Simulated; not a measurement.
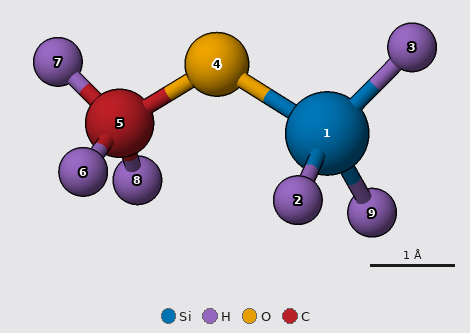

Fig. 1: The input geometry (ball-and-stick view, seen at a tilt; atoms are numbered from 1 in the order of the input). Bond lengths as drawn: C–H 1.10 Å, C–O 1.43 Å, H–Si 1.49 to 1.50 Å and O–Si 1.67 Å.

# Molecular dynamics of CH$_{6}$OSi (part 1 of 2)

The run: molecular dynamics of CH$_{6}$OSi. Method and program: RKS PBE-D4/def2-mTZVP.

It belongs to a series of runs on one base structure; here: dynamics from the start. Figures and captions count atoms from 1; the log counts them from 0 in places.

Output:
```
Engine: dft, x86_64-unknown-linux-gnu
Functional definition: PBE
  parameter kappa = 0.804
  parameter beta = 0.06672455060314922
  exchange = pbe_x(kappa = kappa, mu = beta*pi^2/3)
  correlation = pbe_c(beta = beta)
814 factors; their error is unknown
mean field evaluation 1: about -11045.8461 eV, gradient 5.9e1 eV
mean field evaluation 2: about -11015.6406 eV, gradient 1.3e2 eV
mean field evaluation 4: about -11052.7291 eV, gradient 1.1e1 eV
mean field evaluation 8: about -11052.9158 eV, gradient 3.5e-1 eV
mean field evaluation 16: about -11052.9160 eV, gradient 8.1e-6 eV
mean field -11052.91604953 eV, -406.1871728847 hartree, gradient 8.1e-6 eV, S^2 0.000000; 0 other end points of the search recorded, 0 dependent functions left out
the calculation of the forces begins
reference -11052.91609151 eV, -406.1871744274 hartree; 17, 17 occupied and 66, 66 virtual orbitals, 814 factors
md step     0: t =     0.00 fs  T =   622.2 K  F+E_penalty+E_count = -11053.04627952 eV  E_kin = 0.723856 eV  (26 SCF iters)
these checks for a lower state are left out or cut short: starts, cluster_reference, orbital_swaps, neighbouring_geometries, increment
814 factors; their error is unknown
mean field -11052.91097721 eV, -406.1869864804 hartree, gradient 1.7e-5 eV, S^2 0.000000; 0 other end points of the search recorded, 0 dependent functions left out
the calculation of the forces begins
reference -11052.91101922 eV, -406.1869880243 hartree; 17, 17 occupied and 66, 66 virtual orbitals, 814 factors
md step     1: t =     0.50 fs  T =   603.5 K  F+E_penalty+E_count = -11053.04118451 eV  E_kin = 0.702120 eV  (29 SCF iters)
[... from here on the SCF iterations and repeated set-up lines of each step are left out, up to the last step ...]
md step     2: t =     1.00 fs  T =   587.2 K  F+E_penalty+E_count = -11053.02623981 eV  E_kin = 0.683114 eV  (28 SCF iters)
md step     3: t =     1.50 fs  T =   542.3 K  F+E_penalty+E_count = -11053.00198360 eV  E_kin = 0.630861 eV  (29 SCF iters)
md step     4: t =     2.00 fs  T =   526.2 K  F+E_penalty+E_count = -11052.97015004 eV  E_kin = 0.612164 eV  (29 SCF iters)
md step     5: t =     2.50 fs  T =   505.9 K  F+E_penalty+E_count = -11052.93418618 eV  E_kin = 0.588557 eV  (29 SCF iters)
md step     6: t =     3.00 fs  T =   511.4 K  F+E_penalty+E_count = -11052.89624851 eV  E_kin = 0.594976 eV  (29 SCF iters)
md step     7: t =     3.50 fs  T =   478.8 K  F+E_penalty+E_count = -11052.85987431 eV  E_kin = 0.557025 eV  (28 SCF iters)
md step     8: t =     4.00 fs  T =   506.8 K  F+E_penalty+E_count = -11052.83043962 eV  E_kin = 0.589612 eV  (29 SCF iters)
md step     9: t =     4.50 fs  T =   515.0 K  F+E_penalty+E_count = -11052.80483144 eV  E_kin = 0.599168 eV  (28 SCF iters)
md step    10: t =     5.00 fs  T =   476.1 K  F+E_penalty+E_count = -11052.78453033 eV  E_kin = 0.553921 eV  (29 SCF iters)
md step    11: t =     5.50 fs  T =   535.9 K  F+E_penalty+E_count = -11052.77059442 eV  E_kin = 0.623380 eV  (29 SCF iters)
md step    12: t =     6.00 fs  T =   478.7 K  F+E_penalty+E_count = -11052.76370834 eV  E_kin = 0.556916 eV  (29 SCF iters)
md step    13: t =     6.50 fs  T =   471.7 K  F+E_penalty+E_count = -11052.76839047 eV  E_kin = 0.548774 eV  (30 SCF iters)
md step    14: t =     7.00 fs  T =   504.6 K  F+E_penalty+E_count = -11052.77685215 eV  E_kin = 0.587024 eV  (30 SCF iters)
md step    15: t =     7.50 fs  T =   515.3 K  F+E_penalty+E_count = -11052.78322469 eV  E_kin = 0.599513 eV  (30 SCF iters)
md step    16: t =     8.00 fs  T =   518.5 K  F+E_penalty+E_count = -11052.79012701 eV  E_kin = 0.603183 eV  (30 SCF iters)
md step    17: t =     8.50 fs  T =   521.4 K  F+E_penalty+E_count = -11052.79633285 eV  E_kin = 0.606520 eV  (45 SCF iters)
md step    18: t =     9.00 fs  T =   487.1 K  F+E_penalty+E_count = -11052.79999707 eV  E_kin = 0.566682 eV  (30 SCF iters)
md step    19: t =     9.50 fs  T =   512.3 K  F+E_penalty+E_count = -11052.80064029 eV  E_kin = 0.595968 eV  (30 SCF iters)
md step    20: t =    10.00 fs  T =   527.9 K  F+E_penalty+E_count = -11052.79934924 eV  E_kin = 0.614144 eV  (30 SCF iters)
md step    21: t =    10.50 fs  T =   523.4 K  F+E_penalty+E_count = -11052.79819302 eV  E_kin = 0.608938 eV  (30 SCF iters)
md step    22: t =    11.00 fs  T =   586.1 K  F+E_penalty+E_count = -11052.79731200 eV  E_kin = 0.681778 eV  (29 SCF iters)
md step    23: t =    11.50 fs  T =   505.1 K  F+E_penalty+E_count = -11052.79873179 eV  E_kin = 0.587556 eV  (29 SCF iters)
md step    24: t =    12.00 fs  T =   464.4 K  F+E_penalty+E_count = -11052.80237987 eV  E_kin = 0.540271 eV  (29 SCF iters)
md step    25: t =    12.50 fs  T =   414.7 K  F+E_penalty+E_count = -11052.80424186 eV  E_kin = 0.482490 eV  (29 SCF iters)
md step    26: t =    13.00 fs  T =   408.7 K  F+E_penalty+E_count = -11052.80487362 eV  E_kin = 0.475514 eV  (29 SCF iters)
md step    27: t =    13.50 fs  T =   440.8 K  F+E_penalty+E_count = -11052.80805364 eV  E_kin = 0.512746 eV  (28 SCF iters)
md step    28: t =    14.00 fs  T =   437.4 K  F+E_penalty+E_count = -11052.81406423 eV  E_kin = 0.508791 eV  (28 SCF iters)
md step    29: t =    14.50 fs  T =   498.4 K  F+E_penalty+E_count = -11052.82216322 eV  E_kin = 0.579864 eV  (29 SCF iters)
md step    30: t =    15.00 fs  T =   497.3 K  F+E_penalty+E_count = -11052.83243060 eV  E_kin = 0.578564 eV  (29 SCF iters)
md step    31: t =    15.50 fs  T =   536.5 K  F+E_penalty+E_count = -11052.84511547 eV  E_kin = 0.624167 eV  (29 SCF iters)
md step    32: t =    16.00 fs  T =   514.7 K  F+E_penalty+E_count = -11052.85479853 eV  E_kin = 0.598792 eV  (29 SCF iters)
md step    33: t =    16.50 fs  T =   525.7 K  F+E_penalty+E_count = -11052.86025089 eV  E_kin = 0.611516 eV  (29 SCF iters)
md step    34: t =    17.00 fs  T =   541.6 K  F+E_penalty+E_count = -11052.86175592 eV  E_kin = 0.630063 eV  (29 SCF iters)
md step    35: t =    17.50 fs  T =   544.6 K  F+E_penalty+E_count = -11052.85874814 eV  E_kin = 0.633564 eV  (29 SCF iters)
md step    36: t =    18.00 fs  T =   504.3 K  F+E_penalty+E_count = -11052.85450776 eV  E_kin = 0.586655 eV  (29 SCF iters)
md step    37: t =    18.50 fs  T =   474.4 K  F+E_penalty+E_count = -11052.84793964 eV  E_kin = 0.551910 eV  (29 SCF iters)
md step    38: t =    19.00 fs  T =   464.5 K  F+E_penalty+E_count = -11052.83868034 eV  E_kin = 0.540396 eV  (30 SCF iters)
md step    39: t =    19.50 fs  T =   434.8 K  F+E_penalty+E_count = -11052.82664788 eV  E_kin = 0.505818 eV  (31 SCF iters)
md step    40: t =    20.00 fs  T =   373.0 K  F+E_penalty+E_count = -11052.81244382 eV  E_kin = 0.433884 eV  (31 SCF iters)
md step    41: t =    20.50 fs  T =   410.2 K  F+E_penalty+E_count = -11052.79610338 eV  E_kin = 0.477257 eV  (29 SCF iters)
md step    42: t =    21.00 fs  T =   382.2 K  F+E_penalty+E_count = -11052.77720844 eV  E_kin = 0.444627 eV  (30 SCF iters)
md step    43: t =    21.50 fs  T =   364.4 K  F+E_penalty+E_count = -11052.75937650 eV  E_kin = 0.423932 eV  (30 SCF iters)
md step    44: t =    22.00 fs  T =   382.4 K  F+E_penalty+E_count = -11052.74026048 eV  E_kin = 0.444825 eV  (30 SCF iters)
md step    45: t =    22.50 fs  T =   376.9 K  F+E_penalty+E_count = -11052.71972939 eV  E_kin = 0.438432 eV  (30 SCF iters)
md step    46: t =    23.00 fs  T =   365.1 K  F+E_penalty+E_count = -11052.70320928 eV  E_kin = 0.424721 eV  (31 SCF iters)
md step    47: t =    23.50 fs  T =   355.9 K  F+E_penalty+E_count = -11052.69353077 eV  E_kin = 0.414023 eV  (30 SCF iters)
md step    48: t =    24.00 fs  T =   386.6 K  F+E_penalty+E_count = -11052.69344733 eV  E_kin = 0.449699 eV  (46 SCF iters)
md step    49: t =    24.50 fs  T =   387.7 K  F+E_penalty+E_count = -11052.69881505 eV  E_kin = 0.450990 eV  (30 SCF iters)
md step    50: t =    25.00 fs  T =   393.3 K  F+E_penalty+E_count = -11052.70868726 eV  E_kin = 0.457500 eV  (30 SCF iters)
md step    51: t =    25.50 fs  T =   395.4 K  F+E_penalty+E_count = -11052.72283524 eV  E_kin = 0.459996 eV  (30 SCF iters)
md step    52: t =    26.00 fs  T =   412.9 K  F+E_penalty+E_count = -11052.74049191 eV  E_kin = 0.480299 eV  (30 SCF iters)
md step    53: t =    26.50 fs  T =   395.8 K  F+E_penalty+E_count = -11052.76043951 eV  E_kin = 0.460488 eV  (30 SCF iters)
md step    54: t =    27.00 fs  T =   425.0 K  F+E_penalty+E_count = -11052.78093290 eV  E_kin = 0.494408 eV  (30 SCF iters)
md step    55: t =    27.50 fs  T =   493.3 K  F+E_penalty+E_count = -11052.80057764 eV  E_kin = 0.573920 eV  (29 SCF iters)
md step    56: t =    28.00 fs  T =   511.4 K  F+E_penalty+E_count = -11052.81581352 eV  E_kin = 0.594917 eV  (29 SCF iters)
md step    57: t =    28.50 fs  T =   534.0 K  F+E_penalty+E_count = -11052.82512210 eV  E_kin = 0.621230 eV  (29 SCF iters)
md step    58: t =    29.00 fs  T =   581.7 K  F+E_penalty+E_count = -11052.82966682 eV  E_kin = 0.676670 eV  (29 SCF iters)
md step    59: t =    29.50 fs  T =   610.7 K  F+E_penalty+E_count = -11052.83368467 eV  E_kin = 0.710412 eV  (29 SCF iters)
md step    60: t =    30.00 fs  T =   662.7 K  F+E_penalty+E_count = -11052.83498063 eV  E_kin = 0.770994 eV  (29 SCF iters)
md step    61: t =    30.50 fs  T =   648.7 K  F+E_penalty+E_count = -11052.83004519 eV  E_kin = 0.754697 eV  (28 SCF iters)
md step    62: t =    31.00 fs  T =   643.5 K  F+E_penalty+E_count = -11052.81790695 eV  E_kin = 0.748600 eV  (29 SCF iters)
md step    63: t =    31.50 fs  T =   672.2 K  F+E_penalty+E_count = -11052.80031911 eV  E_kin = 0.782041 eV  (29 SCF iters)
md step    64: t =    32.00 fs  T =   662.6 K  F+E_penalty+E_count = -11052.77658735 eV  E_kin = 0.770843 eV  (29 SCF iters)
md step    65: t =    32.50 fs  T =   655.3 K  F+E_penalty+E_count = -11052.74562784 eV  E_kin = 0.762310 eV  (29 SCF iters)
md step    66: t =    33.00 fs  T =   642.0 K  F+E_penalty+E_count = -11052.70976124 eV  E_kin = 0.746808 eV  (28 SCF iters)
md step    67: t =    33.50 fs  T =   574.7 K  F+E_penalty+E_count = -11052.67262219 eV  E_kin = 0.668565 eV  (28 SCF iters)
md step    68: t =    34.00 fs  T =   577.0 K  F+E_penalty+E_count = -11052.63651689 eV  E_kin = 0.671244 eV  (29 SCF iters)
md step    69: t =    34.50 fs  T =   506.0 K  F+E_penalty+E_count = -11052.60497318 eV  E_kin = 0.588597 eV  (29 SCF iters)
md step    70: t =    35.00 fs  T =   457.9 K  F+E_penalty+E_count = -11052.57963204 eV  E_kin = 0.532720 eV  (29 SCF iters)
md step    71: t =    35.50 fs  T =   383.4 K  F+E_penalty+E_count = -11052.55634902 eV  E_kin = 0.445988 eV  (30 SCF iters)
md step    72: t =    36.00 fs  T =   388.8 K  F+E_penalty+E_count = -11052.53613524 eV  E_kin = 0.452271 eV  (30 SCF iters)
md step    73: t =    36.50 fs  T =   360.9 K  F+E_penalty+E_count = -11052.52035437 eV  E_kin = 0.419830 eV  (30 SCF iters)
md step    74: t =    37.00 fs  T =   338.8 K  F+E_penalty+E_count = -11052.50834023 eV  E_kin = 0.394173 eV  (30 SCF iters)
md step    75: t =    37.50 fs  T =   318.7 K  F+E_penalty+E_count = -11052.50210992 eV  E_kin = 0.370736 eV  (30 SCF iters)
md step    76: t =    38.00 fs  T =   358.8 K  F+E_penalty+E_count = -11052.50532208 eV  E_kin = 0.417438 eV  (31 SCF iters)
md step    77: t =    38.50 fs  T =   389.3 K  F+E_penalty+E_count = -11052.51848516 eV  E_kin = 0.452932 eV  (30 SCF iters)
md step    78: t =    39.00 fs  T =   460.2 K  F+E_penalty+E_count = -11052.53997364 eV  E_kin = 0.535357 eV  (30 SCF iters)
md step    79: t =    39.50 fs  T =   494.1 K  F+E_penalty+E_count = -11052.56831203 eV  E_kin = 0.574781 eV  (30 SCF iters)
md step    80: t =    40.00 fs  T =   534.6 K  F+E_penalty+E_count = -11052.60312918 eV  E_kin = 0.621946 eV  (46 SCF iters)
md step    81: t =    40.50 fs  T =   593.8 K  F+E_penalty+E_count = -11052.63914391 eV  E_kin = 0.690783 eV  (29 SCF iters)
md step    82: t =    41.00 fs  T =   606.1 K  F+E_penalty+E_count = -11052.66823101 eV  E_kin = 0.705104 eV  (29 SCF iters)
md step    83: t =    41.50 fs  T =   647.1 K  F+E_penalty+E_count = -11052.69258109 eV  E_kin = 0.752745 eV  (29 SCF iters)
md step    84: t =    42.00 fs  T =   650.9 K  F+E_penalty+E_count = -11052.71268177 eV  E_kin = 0.757266 eV  (29 SCF iters)
md step    85: t =    42.50 fs  T =   668.0 K  F+E_penalty+E_count = -11052.72974142 eV  E_kin = 0.777093 eV  (29 SCF iters)
md step    86: t =    43.00 fs  T =   670.6 K  F+E_penalty+E_count = -11052.74748704 eV  E_kin = 0.780088 eV  (29 SCF iters)
md step    87: t =    43.50 fs  T =   654.3 K  F+E_penalty+E_count = -11052.76107586 eV  E_kin = 0.761182 eV  (30 SCF iters)
md step    88: t =    44.00 fs  T =   645.4 K  F+E_penalty+E_count = -11052.77154261 eV  E_kin = 0.750806 eV  (30 SCF iters)
md step    89: t =    44.50 fs  T =   679.9 K  F+E_penalty+E_count = -11052.77835375 eV  E_kin = 0.790971 eV  (30 SCF iters)
md step    90: t =    45.00 fs  T =   689.9 K  F+E_penalty+E_count = -11052.77374687 eV  E_kin = 0.802559 eV  (30 SCF iters)
md step    91: t =    45.50 fs  T =   617.3 K  F+E_penalty+E_count = -11052.76014141 eV  E_kin = 0.718180 eV  (30 SCF iters)
md step    92: t =    46.00 fs  T =   618.4 K  F+E_penalty+E_count = -11052.74161347 eV  E_kin = 0.719439 eV  (30 SCF iters)
md step    93: t =    46.50 fs  T =   638.5 K  F+E_penalty+E_count = -11052.71810987 eV  E_kin = 0.742833 eV  (30 SCF iters)
md step    94: t =    47.00 fs  T =   661.3 K  F+E_penalty+E_count = -11052.69563320 eV  E_kin = 0.769303 eV  (30 SCF iters)
md step    95: t =    47.50 fs  T =   627.2 K  F+E_penalty+E_count = -11052.68028141 eV  E_kin = 0.729689 eV  (30 SCF iters)
md step    96: t =    48.00 fs  T =   641.6 K  F+E_penalty+E_count = -11052.67175470 eV  E_kin = 0.746363 eV  (30 SCF iters)
md step    97: t =    48.50 fs  T =   640.0 K  F+E_penalty+E_count = -11052.66757257 eV  E_kin = 0.744565 eV  (30 SCF iters)
md step    98: t =    49.00 fs  T =   599.6 K  F+E_penalty+E_count = -11052.67059207 eV  E_kin = 0.697496 eV  (31 SCF iters)
md step    99: t =    49.50 fs  T =   636.0 K  F+E_penalty+E_count = -11052.68170555 eV  E_kin = 0.739927 eV  (31 SCF iters)
these checks for a lower state are left out or cut short: starts, cluster_reference, orbital_swaps, neighbouring_geometries, increment
814 factors; their error is unknown
mean field -11052.56541740 eV, -406.1742873916 hartree, gradient 9.7e-6 eV, S^2 0.000000; 0 other end points of the search recorded, 0 dependent functions left out
the calculation of the forces begins
reference -11052.56545863 eV, -406.1742889066 hartree; 17, 17 occupied and 66, 66 virtual orbitals, 814 factors
814 factors; their error is unknown
mean field evaluation 800: about -11052.6051 eV, gradient 9.4e-2 eV
mean field -11052.56541740 eV, -406.1742873916 hartree, gradient 9.7e-6 eV, S^2 0.000000; 1 other end points of the search recorded, 0 dependent functions left out
the calculation of the forces begins
reference -11052.56545863 eV, -406.1742889066 hartree; 17, 17 occupied and 66, 66 virtual orbitals, 814 factors
md step   100: t =    50.00 fs  T =   695.0 K  F+E_penalty+E_count = -11052.69381830 eV  E_kin = 0.808487 eV  (46 SCF iters)
```

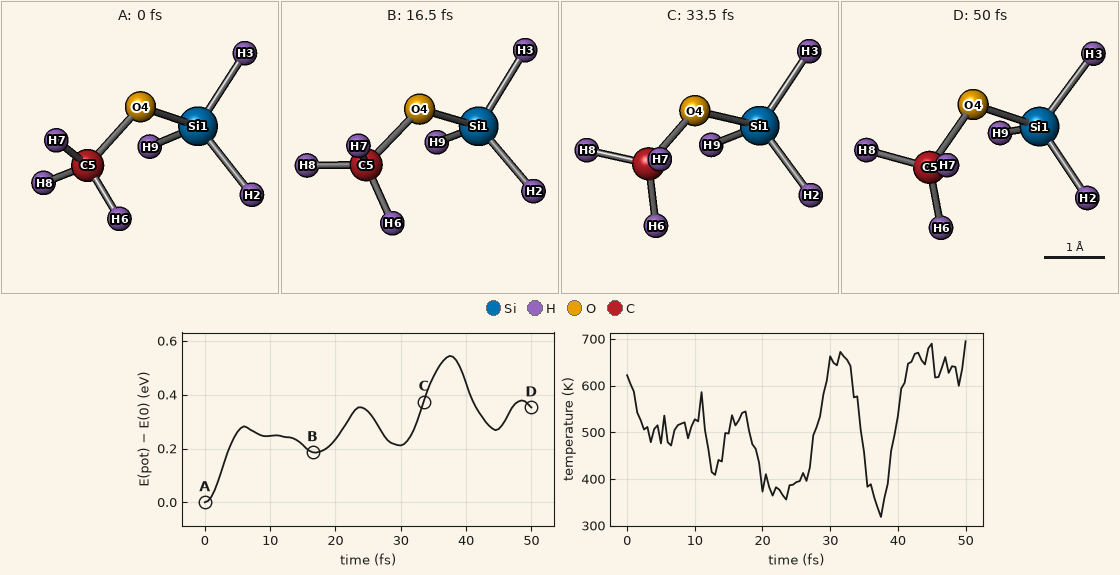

Fig. 2: Frames of the molecular dynamics (ball-and-stick, seen at a tilt) above the curves, on which the letters mark them. The trajectory kept here has 101 frames over 50 fs. The temperature starts at 622 K, ranges from 319 to 695 K and averages 556 K over the second half. The potential energy ends 0.352 eV above its first value. After an unweighted best fit of the last frame on the first, the root-mean-square displacement is 0.48 Å, and H8 has moved furthest (0.83 Å).

```
Total energy: -11052.69385952 eV, -406.1790075524 hartree
Atom 0 at    -0.060403     0.074289     0.046838 Å, force     1.298743     1.308135    -0.621905 eV/Å
Atom 1 at    -0.268759     0.655867     1.400685 Å, force    -0.145061     0.034170     0.229139 eV/Å
Atom 2 at     1.410552     0.267150    -0.355883 Å, force    -0.516599    -0.298477     0.337861 eV/Å
Atom 3 at    -0.841181     0.887027    -1.165880 Å, force    -2.225727     1.395259     0.052795 eV/Å
Atom 4 at    -2.195977     1.540850    -0.965734 Å, force     1.229773    -1.066960    -0.528552 eV/Å
Atom 5 at    -2.646526     1.282464     0.018586 Å, force     0.004981    -0.129552    -0.570549 eV/Å
Atom 6 at    -2.101997     2.611096    -1.031680 Å, force     0.564915     0.844305     0.323448 eV/Å
Atom 7 at    -2.826413     1.327673    -1.854659 Å, force     0.068840    -0.653433     0.550091 eV/Å
Atom 8 at    -0.449655    -1.296773    -0.012008 Å, force    -0.279866    -1.433447     0.227674 eV/Å
Dipole moment:    -0.292907     0.089073     0.151057 e Å
```

Trajectory as extended XYZ (Å, eV, eV/Å), 22 of the 101 frames kept, from step=0 to step=100:
```
9
Properties=species:S:1:pos:R:3:forces:R:3 step=0 time_fs=0.0 energy=-11053.04628 temperature=622.2
Si   -0.0077   -0.0223   -0.1135    0.0005   0.0001   0.0000
H    -0.4638   -0.2439    1.3010    0.0005  -0.0006  -0.0001
H     1.4635    0.2183   -0.1535   -0.0002  -0.0003   0.0001
O    -0.7152    1.3400   -0.7690   -0.0014  -0.0001   0.0003
C    -2.1365    1.4320   -0.8764    0.0006   0.0016  -0.0008
H    -2.6256    1.3704    0.1120   -0.0004   0.0003   0.0002
H    -2.3791    2.4059   -1.3238    0.0003  -0.0011  -0.0001
H    -2.5490    0.6379   -1.5238   -0.0001  -0.0003   0.0003
H    -0.3584   -1.2515   -0.9036    0.0002   0.0003   0.0000
9
Properties=species:S:1:pos:R:3:forces:R:3 step=5 time_fs=2.5 energy=-11052.93419 temperature=505.9
Si   -0.0067   -0.0229   -0.1028   -0.8844   0.8095   0.6524
H    -0.4324   -0.2056    1.3420    0.0468   0.0159  -0.2323
H     1.4090    0.1806   -0.1988    1.1359   0.2494   0.0023
O    -0.7234    1.3293   -0.7853    0.5100  -0.1888   0.0545
C    -2.1225    1.4424   -0.8951   -0.8282  -0.1653   0.1791
H    -2.6276    1.3786    0.0853    0.0593  -0.2119   0.1799
H    -2.3583    2.4574   -1.2387   -0.0115  -0.0579  -0.4536
H    -2.5899    0.6552   -1.5502    0.3438   0.5563   0.1497
H    -0.3442   -1.2041   -0.8536   -0.3717  -1.0072  -0.5318
```

The PBE-D4/def2-mTZVP dynamics run behind this (9 atoms in its input) took 1.7 min of wall time on one thread of Intel Xeon 6975P-C (Granite Rapids), with a peak memory of 0.15 GiB. Launch command: `dft run input.yaml --threads 1 --pin off --max-ram 2048MiB --backend cpu --events-out ev --progress --plain --runs-dir out`. The host was shared with other jobs. The program was a development build.
